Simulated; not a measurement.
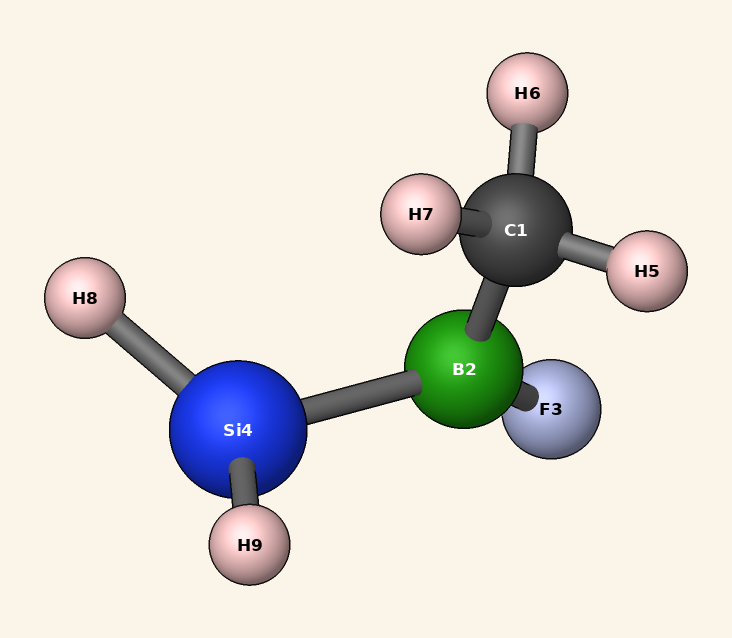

The questions are on Mulliken charges. Charge +1, singlet. The computed structure is the end point of a PBE0-D4/def2-TZVP optimisation. No frequency run is at hand to confirm it as a minimum. Level of theory: RKS PBE0-D4/def2-TZVP.

**Which atom carries the highest charge (most positive or least negative)?**

B2 (0.36 e).

**And the lowest?**

C1 (−0.40 e).

List the Mulliken charges.

```json
{"atom": "C1", "value (e)": "−0.40"}
{"atom": "B2", "value (e)": "0.36"}
{"atom": "F3", "value (e)": "−0.11"}
{"atom": "Si4", "value (e)": "0.24"}
{"atom": "H5", "value (e)": "0.23"}
{"atom": "H6", "value (e)": "0.23"}
{"atom": "H7", "value (e)": "0.19"}
{"atom": "H8", "value (e)": "0.13"}
{"atom": "H9", "value (e)": "0.13"}
```

Mulliken values depend strongly on the basis set and can even reverse the polarity of a bond.

Run time: the PBE0-D4/def2-TZVP run behind this (9 atoms in its input) took 24 s of wall time on 2 threads of Arm Neoverse V2. Command: `dft run in.yaml --threads 2 --pin off --events-out ev --progress --plain --max-ram 4352MiB`. The host was shared with other jobs. The program was a development build.
